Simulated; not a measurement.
**Te2Pt (1T sheet): how robust is the cRPA U?**

What does U in Te2Pt (1T sheet) depend on besides the window?

Program: an electronic-structure code. Level of theory: constrained RPA on PBEsol, plane waves, PAW. Results are calculated unless marked as measured.

### Step 1. The structure

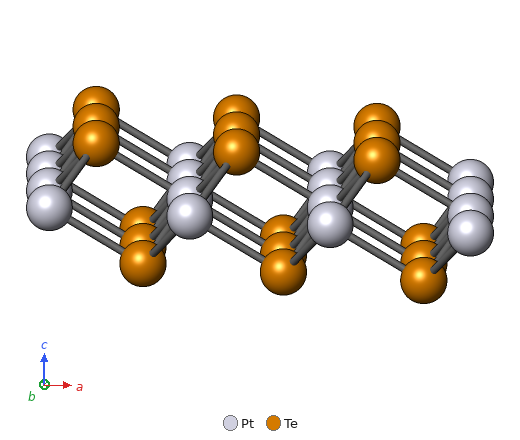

The cell as given, nearly edge on (platinum light grey, tellurium orange). 3×3×1 cells are drawn. Some periodic images of atoms are drawn too.

The cell holds 3 atoms: 1 Pt and 2 Te. Cell: a = 3.973 Å, b = 3.973 Å, c = 30.559 Å, α = 90.0°, β = 90.0°, γ = 120.0°. Vacuum lies along c.

Structure file:

```cif
data_structure
_symmetry_space_group_name_H-M 'P 1'
_symmetry_Int_Tables_number 1
_cell_length_a 3.9727
_cell_length_b 3.9727
_cell_length_c 30.5592
_cell_angle_alpha 90.000
_cell_angle_beta 90.000
_cell_angle_gamma 120.000
_cell_volume 417.67
loop_
_atom_site_label
_atom_site_type_symbol
_atom_site_fract_x
_atom_site_fract_y
_atom_site_fract_z
_atom_site_occupancy
Pt1 Pt 0.00000 0.00000 0.31708 1
Te2 Te 0.33333 0.66667 0.36207 1
Te3 Te 0.66667 0.33333 0.27210 1
```

The structure was relaxed with PBEsol. The structure was generated from a model, not taken from a measurement. The runs that relaxed it are not among those shown. The program's search for lower electronic states was switched off, so nothing shows that the state found is the lowest. Spin-orbit coupling is left out unless a step names it. The default PAW set here is soft_2. Its files were made with PBE. The Coulomb interaction is cut off across the vacuum.

### Step 2. Base: Pt t2g + anion p, bands v9 to v1, 6×6×1 mesh, medium accuracy

Constrained RPA screens the interaction with every transition except those inside the target bands, which a later many-body model would treat itself.

Contents of input.yaml:

```yaml
crystal:
  lattice:
    - [0.0, 2.80908824, 2.80908824]
    - [2.80908824, -2.80908824, 0.0]
    - [17.64338601, 17.64338601, -17.64338601]
  atoms:
    - { symbol: Pt, position: [0.0, 0.0, 0.317082818] }
    - { symbol: Te, position: [0.3333333333, 0.6666666667, 0.3620681304] }
    - { symbol: Te, position: [0.6666666667, 0.3333333333, 0.2720975056] }
  periodic: [true, true, false]
kpoints:
  mp_grid: { grid: [6, 6, 1] }
hamiltonian:
  xc: pbesol
scf:
  occupations: { method: gaussian, width: 0.08 }
  n_extra_bands: 19
  max_iter: 150
  lower_state_search: "off"
output:
  crpa:
    kmesh: [6, 6, 1]
    target_bands: [v9, v1]
    projections:
      - { species: Pt, l: d, shell: 5, orbitals: [dxz, dyz, dxy] }
      - { species: Te, l: p, shell: 5 }
  local_orbitals:
    kmesh: [12, 12, 1]
    orbitals:
      - { species: Pt, l: d, shell: 5, orbitals: [dxz, dyz, dxy] }
      - { species: Te, l: p, shell: 5 }
    window: { bands: [v9, v1] }
    seedname: lo
```

Launch:

```bash
$ dft run input.yaml --threads 8 --pin off --max-ram 14745MiB --backend cpu --events-out ev --progress --plain --runs-dir out
```

Numbers of over 12 decimals in the logs are rounded to 6 here.

The program printed:

```text
scf.n_extra_bands = 19 over 25 filled bands (N_el = 50.0): the run solves 44 bands
Engine: dft, aarch64-unknown-linux-gnu
Pseudopotentials: kind: paw
Pseudopotential: Pt, paw, valence charge 18, recommended cutoff 420 eV (normal), Pt.paw
Pseudopotential: Te, paw, valence charge 16, recommended cutoff 420 eV (normal), Te.paw
Functional definition: PBEsol
  exchange = pbesol_x
  correlation = pbesol_c
Crystal: 3 atoms, lattice volume = 417.671 Å³
Basis set: ecut = 420 eV, 8215 PW (Γ)
Bands: 44, of which v1, the nominal top of the filled ones, is band 25 counted from 1 (24 counted from 0)
Symmetry: 12 space group operations
Space group: P-3m1 (ITA 164), of the structure as read, at distance tolerance 7.5e-5 Å
k-points: 7 of 36
Non-local potential: Pt, projectors of the file, l = 0: 3, l = 1: 2, l = 2: 2, l = 3: 1
Non-local potential: Te, projectors of the file, l = 0: 2, l = 1: 2, l = 2: 2, l = 3: 2
PAW form: soft (Blöchl's): semilocal exchange-correlation on the pseudo side does not see the compensation charge
PAW frozen core: Pt, regenerated for the run's functional, and the local potential with it (the file was generated under x = pbe(κ = 0.804, μ = 0.219515), c = pbe(β = 0.066725))
PAW frozen core: Te, regenerated for the run's functional, and the local potential with it (the file was generated under x = pbe(κ = 0.804, μ = 0.219515), c = pbe(β = 0.066725))
PAW one-centre angular grid: Pt, 590 points (default); XC on 64 Gauss nodes
PAW one-centre angular grid: Te, 590 points (default); XC on 64 Gauss nodes
Initial density: superposition of atomic densities (neutral atoms: chi_scale 0, normalization atom), corrected by the library's trained network
Initial wavefunctions: pseudopotential atomic-orbital guess
Functional: x = pbesol(κ = 0.804, μ = 0.123457), c = pbesol(β = 0.046)
SCF iter   1: F=—  HF=-26187.786355 eV  |F-HF|=—  |Δ(HF+E_count)|=         —  Δρ=2.28e-3  dr2=2.47e-2  ethr=1.77e-3  ⟨swp⟩=12.4  Hψ=2184  notcnv=0  defer=46
preconditioner: auto → Resta (q_TF=auto, 1.915 Å⁻¹)  ε∞=1.5  [insulator: Δε(μ)=1.025 eV  Ē_g=12.004 eV  σ=0.080 eV  W_gap=1.00  n_scr=48 (ndim 8)  ℏωp=8.5 eV  f_vac=0.777  D(μ)=0.00/eV (n_scr^D=0)  ε∞_Penn≈1.5  vacuum switching on, ρ_ref=1.0e-2 e/Å³]
SCF iter   2: F=—  HF=-26187.783867 eV  |F-HF|=—  |Δ(HF+E_count)|=   2.49e-3  Δρ=1.69e-3  dr2=2.62e-2  ethr=4.94e-5  ⟨swp⟩=3.1  Hψ=671  notcnv=0  defer=82
SCF iter   3: F=—  HF=-26187.779874 eV  |F-HF|=—  |Δ(HF+E_count)|=   3.99e-3  Δρ=5.86e-4  dr2=1.46e-3  ethr=4.94e-5  ⟨swp⟩=3.1  Hψ=339  notcnv=0  defer=82
SCF iter   4: F=—  HF=-26187.779847 eV  |F-HF|=—  |Δ(HF+E_count)|=   2.65e-5  Δρ=1.67e-4  dr2=4.45e-5  ethr=2.92e-6  ⟨swp⟩=3.4  Hψ=401  notcnv=0  defer=82
[...]
SCF converged after 7 iterations
Free energy (F): -26187.779931 eV
Harris-Foulkes:  -26187.779931 eV  (|F-HF|=3.37e-8)
Internal energy: -26187.779931 eV  (E = F + TS)
E sigma→0 (E₀):  -26187.779931 eV
Fermi energy:    -4.298301 eV
--- Per-component energies (eV) ---
  E_band       = -1599.242323
  E_kinetic    = 1001.353537
  E_local      = -107891.001918  (includes V_loc(G=0)·N_el)
  E_nonlocal   = -413.606917
  E_hartree    = 53634.213605
  E_xc         = -507.635432
  E_vxc        = -511.447740  (∫ρ·V_xc dr)
  E_paw        = -18486.490600  (= ΣΔE_a)
  E_vpaw       = -1052.951174  (= ΣTr[D̂ρ^β])
  E_aug_tail   = -0.000178  (compensation charges beyond the density's cutoff)
  E_ewald      = 46474.351361
  E_core_change = 1.036612  (= ΣΔE_core)
  E_smearing   = -0.000000  (= −TS)
  E_closure    = -0.000000  (closes the sum)
  Σ components = -26187.779931   (vs F -26187.779931, Δ=0.00e0)
--- Band table (eV; the first three rows and the last of 7) ---
  k-point 0: bands = [... 21 lower, -6.7530, -5.4876, -4.7894, -4.7894, -2.3507, -2.3507, -0.8770 (-0.8774°), -0.7895 (-0.7897°), ... 15 higher]
  k-point 1: bands = [... 21 lower, -7.2743, -5.5707, -5.1029, -5.0823, -3.8002, -2.6714, -0.2586 (-0.2600°), -0.2160 (-0.2164°), ... 15 higher]
  k-point 2: bands = [... 21 lower, -7.7257, -6.8135, -6.1245, -5.7811, -3.5524, -2.7143, -1.3962, 0.4802 (0.4801°), ... 15 higher]
  k-point 6: bands = [... 21 lower, -8.0220, -7.4012, -6.5167, -6.5167, -3.7197, -3.7197, -0.3262, 1.8444, ... 15 higher]
  ° read free of the cell's end (the report's vacuum.weakly_bound_levels)
  °? not known for the slab's own: over its row's bound_up_to_ev there, or no deeper under its free states than its continued_xc_part_ev in size
--- cRPA (band scheme, projected local orbitals): target bands 17..25 (1-based), 9 Wannier function(s), 6×6×1 mesh, 50 bands' worth read of 55 solved, ecut_chi 136.0 eV, v(q+G=0) probe_charge, pair densities all_electron ---
  χ-basis size per q: N_G = 1494..1530
  window electrons = 18.0000, filled by tetrahedron_uncorrected; constrained ε̄⁻¹(q = 0, 0) head = 0.378914; min gauge Gram eig = 0.2012
  Kanamori averages over each shell's own Wannier functions (sites counted from 0, functions from 1):
  Each shell's averages of U are screened by what lies outside the whole window alone: parameters of one model of all the shells.
    Site 0, 5D, 3 of 5 d orbitals (Wannier functions 1, 2, 3; wannier90's mr 2, 3, 5):
      screened: U = 2.9150 eV, U' = 2.0481 eV, J = 0.4207 eV
      screened, to within: U = 3.0e-3 eV, U' = 3.0e-3 eV, J = 6.7e-4 eV
      bare: V = 14.7660 eV, V' = 13.5250 eV, J = 0.6078 eV
    Site 1, 5P, 3 of 3 p orbitals (Wannier functions 4, 5, 6; wannier90's mr 1, 2, 3):
      screened: U = 2.0044 eV, U' = 1.2127 eV, J = 0.1827 eV
      screened, to within: U = 2.3e-3 eV, U' = 2.3e-3 eV, J = 2.9e-4 eV
      bare: V = 9.0208 eV, V' = 7.0127 eV, J = 0.3581 eV
    Site 2, 5P, 3 of 3 p orbitals (Wannier functions 7, 8, 9; wannier90's mr 1, 2, 3):
      screened: U = 2.0044 eV, U' = 1.2127 eV, J = 0.1827 eV
      screened, to within: U = 2.3e-3 eV, U' = 2.3e-3 eV, J = 2.9e-4 eV
      bare: V = 9.0208 eV, V' = 7.0127 eV, J = 0.3581 eV
  Hermiticity witness max|P − P†| over intra, direct and exchange elements: 1.55e-14 eV (screened), 8.37e-17 eV (bare)
  Reality witness max|Im| over intra, direct and exchange elements: 2.12e-12 eV (screened), 8.70e-12 eV (bare)
```

It took 6.6 min on 8 threads of Arm Neoverse V2, shared host; peak memory 4.1 GiB; 51 min of CPU time.

Reading the cycles: dr2 is the Hartree energy of the density residual (eV), the measure of convergence; HF is the Harris–Foulkes estimate of the energy, which meets the free energy F at convergence.

This step gave:

```yaml
u: 2.915 eV
u_prime_inter_orbital: 2.048 eV
j: 0.4207 eV
bare_v: 14.77 eV
bare_j: 0.6078 eV
stated_bound_on_u: 0.002972 eV
u_over_bare_v: 0.1974
electrons_in_the_window: 18
head_of_the_constrained_inverse_dielectric_matrix: 0.3789
least_eigenvalue_of_the_projection_s_overlap: 0.2012
target_functions: 9
bands_in_the_sums: 50
r_m_s_miss_of_the_model_bands: 0.006534 eV
width_of_the_target_bands: 6.405 eV
weight_of_the_projected_orbitals_in_the_window: 0.9311
```

On the Pt t2g shell, screening brings the on-site interaction from 14.8 eV down to U = 2.91 eV.

### Step 3. Changed: 3×3×1 mesh

input.yaml: that of step 2 with these lines changed.

```diff
@@ -21,3 +21,3 @@
   crpa:
-    kmesh: [6, 6, 1]
+    kmesh: [3, 3, 1]
     target_bands: [v9, v1]
@@ -26,8 +26 @@
       - { species: Te, l: p, shell: 5 }
-  local_orbitals:
-    kmesh: [12, 12, 1]
-    orbitals:
-      - { species: Pt, l: d, shell: 5, orbitals: [dxz, dyz, dxy] }
-      - { species: Te, l: p, shell: 5 }
-    window: { bands: [v9, v1] }
-    seedname: lo
```

The program printed:

```text
[...]
Crystal: 3 atoms, lattice volume = 417.671 Å³
Basis set: ecut = 420 eV, 8215 PW (Γ)
Bands: 44, of which v1, the nominal top of the filled ones, is band 25 counted from 1 (24 counted from 0)
Symmetry: 12 space group operations
[...]
k-points: 7 of 36
[...]
SCF iter   1: F=—  HF=-26187.786355 eV  |F-HF|=—  |Δ(HF+E_count)|=         —  Δρ=2.28e-3  dr2=2.47e-2  ethr=1.77e-3  ⟨swp⟩=12.4  Hψ=2184  notcnv=0  defer=46
[...]
SCF iter   7: F=-26187.779931 eV  HF=-26187.779931 eV  |F-HF|=3.37e-8  |Δ(HF+E_count)|=   1.66e-7  Δρ=3.55e-6  dr2=3.95e-8  ethr=2.00e-10  ⟨swp⟩=23.7  Hψ=2780  notcnv=0
SCF 1 converged in 7 iterations: F = -26187.779931 eV  dr2 = 3.95e-8
[...]
NSCF: frozen V_eff on 3 k-points
[...]
cRPA screening: q 1/9
cRPA screening: q 2/9
cRPA screening: q 6/9 (q-point 5)
cRPA screening: q 8/9 (q-point 6)
SCF converged after 7 iterations
[...]
k-point 6: bands = [... 21 lower, -8.0220, -7.4012, -6.5167, -6.5167, -3.7197, -3.7197, -0.3262, 1.8444, ... 15 higher]
  ° read free of the cell's end (the report's vacuum.weakly_bound_levels)
[...]
χ-basis size per q: N_G = 1496..1530
[...]
Site 0, 5D, 3 of 5 d orbitals (Wannier functions 1, 2, 3; wannier90's mr 2, 3, 5):
      screened: U = 3.3668 eV, U' = 2.5032 eV, J = 0.4185 eV
      screened, to within: U = 5.9e-3 eV, U' = 5.9e-3 eV, J = 7.8e-4 eV
      bare: V = 14.7629 eV, V' = 13.5269 eV, J = 0.6046 eV
    Site 1, 5P, 3 of 3 p orbitals (Wannier functions 4, 5, 6; wannier90's mr 1, 2, 3):
      screened: U = 2.4815 eV, U' = 1.7040 eV, J = 0.1797 eV
      screened, to within: U = 4.9e-3 eV, U' = 4.9e-3 eV, J = 4.4e-4 eV
      bare: V = 9.1000 eV, V' = 7.1518 eV, J = 0.3439 eV
    Site 2, 5P, 3 of 3 p orbitals (Wannier functions 7, 8, 9; wannier90's mr 1, 2, 3):
      screened: U = 2.4815 eV, U' = 1.7040 eV, J = 0.1797 eV
      screened, to within: U = 4.9e-3 eV, U' = 4.9e-3 eV, J = 4.4e-4 eV
      bare: V = 9.1000 eV, V' = 7.1518 eV, J = 0.3439 eV
[...]
[key lines of the parts left out:]
Free energy (F): -26187.779931 eV
Fermi energy:    -4.298301 eV
```

The job ended after 57 s (8 threads; peak memory 3.2 GiB; 7.2 min of CPU time).

This step gave:

```
U                                                 : 3.367 eV
U prime (inter-orbital)                           : 2.503 eV
J                                                 : 0.4185 eV
bare V                                            : 14.76 eV
bare J                                            : 0.6046 eV
stated bound on U                                 : 0.005809 eV
U over bare V                                     : 0.2281
electrons in the window                           : 18
head of the constrained inverse dielectric matrix : 0.5206
least eigenvalue of the projection's overlap      : 0.2012
target functions                                  : 9
bands in the sums                                 : 50
width of the target bands                         : 6.405 eV
weight of the projected orbitals in the window    : 0.9311
```

On the Pt t2g shell, screening brings the on-site interaction from 14.8 eV down to U = 3.37 eV.

### Step 4. Changed: accuracy high

input.yaml: that of step 3 with these lines changed.

```diff
@@ -21,3 +21,3 @@
   crpa:
-    kmesh: [3, 3, 1]
+    kmesh: [6, 6, 1]
     target_bands: [v9, v1]
@@ -26 +26,2 @@
       - { species: Te, l: p, shell: 5 }
+    accuracy: high
```

The program printed:

```text
[...]
Crystal: 3 atoms, lattice volume = 417.671 Å³
Basis set: ecut = 420 eV, 8215 PW (Γ)
Bands: 44, of which v1, the nominal top of the filled ones, is band 25 counted from 1 (24 counted from 0)
Symmetry: 12 space group operations
[...]
k-points: 7 of 36
[...]
screened: U = 2.0046 eV, U' = 1.2128 eV, J = 0.1827 eV
      screened, to within: U = 2.8e-4 eV, U' = 2.8e-4 eV, J = 3.2e-5 eV
      bare: V = 9.0208 eV, V' = 7.0127 eV, J = 0.3581 eV
    Site 2, 5P, 3 of 3 p orbitals (Wannier functions 7, 8, 9; wannier90's mr 1, 2, 3):
      screened: U = 2.0046 eV, U' = 1.2128 eV, J = 0.1827 eV
      screened, to within: U = 2.8e-4 eV, U' = 2.8e-4 eV, J = 3.2e-5 eV
      bare: V = 9.0208 eV, V' = 7.0127 eV, J = 0.3581 eV
[...]
[key lines of the parts left out:]
SCF converged after 7 iterations
Free energy (F): -26187.779931 eV
Fermi energy:    -4.298301 eV
```

Run time: 7.6 min. Hardware: 8 threads; peak memory 4.2 GiB.

Numbers from this step:

* U: 2.915 eV
* U prime (inter-orbital): 2.048 eV
* J: 0.4207 eV
* bare V: 14.77 eV
* bare J: 0.6078 eV
* stated bound on U: 3.49e-4 eV
* U over bare V: 0.1974
* electrons in the window: 18
* head of the constrained inverse dielectric matrix: 0.3789
* least eigenvalue of the projection's overlap: 0.2012
* target functions: 9
* bands in the sums: 50
* width of the target bands: 6.405 eV
* weight of the projected orbitals in the window: 0.9311

On the Pt t2g shell, screening brings the on-site interaction from 14.8 eV down to U = 2.92 eV.

### Step 5. Changed: sums over states on smooth products

input.yaml: that of step 4 with these lines changed.

```diff
@@ -26,2 +26,5 @@
       - { species: Te, l: p, shell: 5 }
-    accuracy: high
+    accuracy: sum_over_states
+    pair_densities: pseudo
+    n_empty_bands: 50
+    ecut_chi: 136
```

The program printed:

```text
[...]
Crystal: 3 atoms, lattice volume = 417.671 Å³
Basis set: ecut = 420 eV, 8215 PW (Γ)
Bands: 44, of which v1, the nominal top of the filled ones, is band 25 counted from 1 (24 counted from 0)
Symmetry: 12 space group operations
[...]
k-points: 7 of 36
[...]
screened: U = 3.1208 eV, U' = 2.0544 eV, J = 0.5141 eV
      bare: V = 14.7660 eV, V' = 13.5250 eV, J = 0.6078 eV
    Site 1, 5P, 3 of 3 p orbitals (Wannier functions 4, 5, 6; wannier90's mr 1, 2, 3):
      screened: U = 2.1840 eV, U' = 1.2349 eV, J = 0.2187 eV
      bare: V = 9.0208 eV, V' = 7.0127 eV, J = 0.3581 eV
    Site 2, 5P, 3 of 3 p orbitals (Wannier functions 7, 8, 9; wannier90's mr 1, 2, 3):
      screened: U = 2.1840 eV, U' = 1.2349 eV, J = 0.2187 eV
      bare: V = 9.0208 eV, V' = 7.0127 eV, J = 0.3581 eV
[...]
[key lines of the parts left out:]
SCF converged after 7 iterations
Free energy (F): -26187.779931 eV
Fermi energy:    -4.298301 eV
```

Run time: 25 s. Hardware: 8 threads; peak memory 1.3 GiB; 3 min of CPU time.

This variant gives U = 3.12 eV against 2.91 eV. It is a finite sum over empty states with no bound on its error and stays out of the table below.

### Step 6. Changed: spin-orbit coupling, which the program doesn't serve

This step: constrained RPA on PBEsol with spin-orbit coupling, plane waves, PAW.

input.yaml: that of step 5 with these lines changed.

```diff
@@ -19,2 +19,5 @@
   lower_state_search: "off"
+magnetization:
+  noncollinear: true
+  spin_orbit: true
 output:
@@ -26,5 +29 @@
       - { species: Te, l: p, shell: 5 }
-    accuracy: sum_over_states
-    pair_densities: pseudo
-    n_empty_bands: 50
-    ecut_chi: 136
```

The program printed:

```text
Error: output.crpa with magnetization.noncollinear: true — the cRPA pipeline runs scalar-band solve channels only (unpolarised or collinear) — spinor oscillator elements are not implemented; use a collinear or unpolarised deck, or drop the output.crpa: request
```

It took 0.02 s on 8 threads; peak memory 0.034 GiB.

The program refused the input before any cycle.

The program's message: “Error: output.crpa with magnetization.noncollinear: true — the cRPA pipeline runs scalar-band solve channels only (unpolarised or collinear) — spinor oscillator elements are not implemented; use a col …”

The fault put into this input: spin-orbit coupling, which the program doesn't serve.

(Continued in part 2 of 2.)

[Paths, hosts, dates, memory and timing lines, banners, echoed tables and standing remarks are left out of the program output.]

[Logs are printed without paths, hosts, clocks, repeated set-up lines and the standing remarks that a program may print on its own settings, such as how far it seeks lower states.]

[Runs of the session that timed out or met a known fault of the program may be left out.]

[Hosts, paths, dates, database ids (printed as entryN), source tags and the programs' standing remarks are cut or masked in the printed files.]
